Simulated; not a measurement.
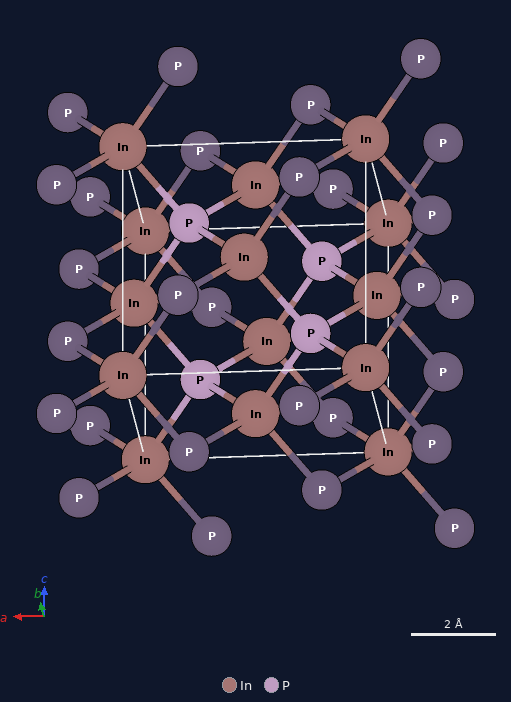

**Figure 1.** The structure as given in the input (ball-and-stick view of the cell 4 times as large as that of the calculation, set on its symmetry axes, seen at an oblique angle; neighbours outside the cell are drawn fainter). An atom can appear more than once, as a periodic image. Near neighbours in the periodic cell (some may lie outside the picture): In has 4 P at 2.54 Å; P has 4 In at 2.54 Å.

# Single-point calculation of InP

The run: single-point calculation of InP (2 atoms in the cell). Method and program: DFT LDA, scalar-relativistic, plane waves, PAW, no spin polarisation.

**Input file**
```yaml
crystal:
  lattice:
    - [0.0, 2.9312269732, 2.9312269732]
    - [2.9312269732, 0.0, 2.9312269732]
    - [2.9312269732, 2.9312269732, 0.0]
  atoms:
    - { symbol: In, position: [0.0, 0.0, 0.0] }
    - { symbol: P, position: [0.25, 0.25, 0.25] }
basis:
  ecutwfc: 420
kpoints:
  mp_grid: { grid: [6, 6, 6] }
hamiltonian:
  xc: lda
scf:
  occupations: { method: gaussian, width: 0.05 }
output:
  forces: true
  stress: true
  eigenvalues: true
```

Launched with:
```bash
dft run input.yaml --threads 4 --pin off --max-ram 12288MiB --backend cpu --events-out ev --progress --plain --runs-dir out
```

**What the program printed**
```
Engine: dft, x86_64-unknown-linux-gnu
Pseudopotentials: kind: paw
Pseudopotential: In, paw, valence charge 13, recommended cutoff 420 eV (normal), In.paw
Pseudopotential: P, paw, valence charge 5, recommended cutoff 420 eV (normal), P.paw
Functional definition: SPW92
  exchange = slater_x
  correlation = pw_c
Crystal: 2 atoms, lattice volume = 50.371 Å³
Basis set: ecut = 420 eV, 941 PW (Γ)
Bands: 13, of which v1, the nominal top of the filled ones, is band 9 counted from 1 (8 counted from 0)
Symmetry: 24 space group operations
Space group: F-43m (ITA 216), of the structure as read, at distance tolerance 3.7e-5 Å
k-points: 16 of 216 (time reversal used)
Non-local potential: In, projectors of the file, l = 0: 2, l = 1: 2, l = 2: 2, l = 3: 2
Non-local potential: P, projectors of the file, l = 0: 2, l = 1: 2, l = 2: 2
PAW form: soft (Blöchl's): semilocal exchange-correlation on the pseudo side does not see the compensation charge
PAW frozen core: In, regenerated for the run's functional, and the local potential with it (the file was generated under x = pbe(κ = 0.804, μ = 0.2195149727645171), c = pbe(β = 0.06672455060314922))
PAW frozen core: P, regenerated for the run's functional, and the local potential with it (the file was generated under x = pbe(κ = 0.804, μ = 0.2195149727645171), c = pbe(β = 0.06672455060314922))
PAW one-centre angular grid: In, 590 points (default); XC on 64 Gauss nodes
PAW one-centre angular grid: P, 110 points (default); XC on 64 Gauss nodes
Initial density: superposition of atomic densities (neutral atoms: chi_scale 0, normalization atom), corrected by the library's trained network
Initial wavefunctions: pseudopotential atomic-orbital guess
Functional: x = slater, c = lda
SCF iter   1: F=—  HF=-6183.546031 eV  |F-HF|=—  |Δ(HF+E_count)|=         —  Δρ=8.01e-3  dr2=3.29e-2  ethr=1.77e-3  ⟨swp⟩=6.1  Hψ=1378  notcnv=0
preconditioner: auto → none  [insulator: Δε(μ)=0.415 eV  Ē_g=14.576 eV  σ=0.050 eV  W_gap=1.00  n_scr=14 (ndim 8)  ℏωp=22.2 eV  f_vac=0.021  D(μ)=0.00/eV (n_scr^D=0)  ε∞_Penn≈3.3]
SCF iter   2: F=—  HF=-6183.534894 eV  |F-HF|=—  |Δ(HF+E_count)|=   1.11e-2  Δρ=2.56e-3  dr2=1.83e-3  ethr=1.83e-4  ⟨swp⟩=2.9  Hψ=492  notcnv=0
SCF iter   3: F=—  HF=-6183.534436 eV  |F-HF|=—  |Δ(HF+E_count)|=   4.58e-4  Δρ=8.04e-4  dr2=3.21e-4  ethr=1.02e-5  ⟨swp⟩=2.3  Hψ=377  notcnv=0
SCF iter   4: F=—  HF=-6183.534361 eV  |F-HF|=—  |Δ(HF+E_count)|=   7.49e-5  Δρ=2.60e-4  dr2=2.22e-5  ethr=1.78e-6  ⟨swp⟩=2.8  Hψ=339  notcnv=0
SCF iter   5: F=—  HF=-6183.534362 eV  |F-HF|=—  |Δ(HF+E_count)|=   1.62e-6  Δρ=2.22e-5  dr2=2.17e-7  ethr=1.23e-7  ⟨swp⟩=2.8  Hψ=372  notcnv=0
SCF iter   6: F=-6183.534362 eV  HF=-6183.534362 eV  |F-HF|=4.87e-10  |Δ(HF+E_count)|=   5.56e-9  Δρ=2.18e-6  dr2=1.62e-9  ethr=5.56e-10  ⟨swp⟩=7.0  Hψ=1019  notcnv=0
SCF 1 converged in 6 iterations: F = -6183.534362 eV  dr2 = 1.62e-9
  greatest PAW one-centre occupation: 0.982 electrons in one spin orbital (limit 2), on the In atom at site 0 (counted from 0), in its partial waves of l = 2
SCF converged after 6 iterations
Free energy (F): -6183.534362 eV
Harris-Foulkes:  -6183.534362 eV  (|F-HF|=4.87e-10)
Internal energy: -6183.534362 eV  (E = F + TS)
E sigma→0 (E₀):  -6183.534362 eV
Fermi energy:    6.980080 eV
--- Per-component energies (eV) ---
  E_band       = -57.036474
  E_kinetic    = 314.395986
  E_local      = -1403.322276  (includes V_loc(G=0)·N_el)
  E_nonlocal   = 405.696499
  E_hartree    = 550.385682
  E_xc         = -274.302894
  E_vxc        = -161.509685  (∫ρ·V_xc dr)
  E_paw        = -4556.383738  (= ΣΔE_a)
  E_vpaw       = -313.067485  (= ΣTr[D̂ρ^β])
  E_aug_tail   = 0.000029  (compensation charges beyond the density's cutoff)
  E_ewald      = -1220.405539
  E_core_change = 0.401888  (= ΣΔE_core)
  E_smearing   = -0.000000  (= −TS)
  E_closure    = -0.000000  (closes the sum)
  Σ components = -6183.534362   (vs F -6183.534362, Δ=0.00e0)
--- Forces (eV/Å), atoms counted from 1 ---
  atom   1  In     0.00000000     0.00000000    -0.00000000
  atom   2  P     -0.00000000     0.00000000     0.00000000
  max |Σ_I F_I| component: 1.85e-16 eV/Å
--- Stress (GPa, compression-positive) ---
       -1.261774      -0.000000      -0.000000
        0.000000      -1.261774       0.000000
       -0.000000       0.000000      -1.261774
  P = ⅓ Tr σ = -1.2618 GPa (-12.618 kbar)
--- Band table (eV; the first three rows and the last of 16) ---
  k-point 0: bands = ["-7.4423", "-7.4423", "-7.4423", "-7.2877", "-7.2877", "-4.8141", "6.7401", "6.7401", "6.7401", "7.2144", "10.6924", "10.6924", "10.6924"]
  k-point 1: bands = ["-7.4743", "-7.4297", "-7.4297", "-7.2873", "-7.2873", "-4.4984", "4.4781", "6.4274", "6.4274", "8.3570", "11.0814", "11.1374", "11.1374"]
  k-point 2: bands = ["-7.5337", "-7.4097", "-7.4097", "-7.2809", "-7.2809", "-3.6799", "2.0834", "5.9472", "5.9472", "8.1978", "11.4876", "11.4876", "12.8301"]
  k-point 15: bands = ["-7.6032", "-7.3696", "-7.3446", "-7.3172", "-7.2657", "-2.3309", "0.9706", "3.8844", "3.8992", "9.8807", "10.2290", "13.3797", "13.6533"]
```

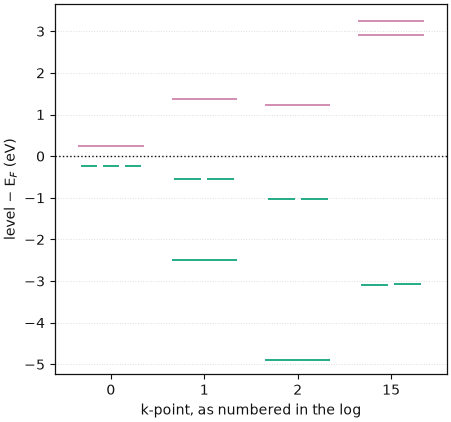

**Figure 2.** Kohn–Sham levels near the Fermi level (dotted) at the few k-points that the log prints; levels within 0.02 eV of each other stand side by side. Among these points the highest filled and lowest empty levels are 0.47 eV apart, which is the gap on the mesh.

**Results in brief**

```csv
quantity,value
outcome,converged
space group (tolerance 0.01 Å),F-43m (216)
electrons treated,18
free energy,−6183.5344 eV
Fermi energy,6.980 eV
gap on the k-point mesh,0.47 eV
pressure,−1.26 GPa
largest force (length of the vector),under 0.001 eV/Å
hardware,"4 threads of Oxide Virtual Turin-like (Zen 5), 32 GiB of memory available, shared host"
wall time,0.84 s (CPU time 1.9 s)
peak memory,0.34 GiB
```
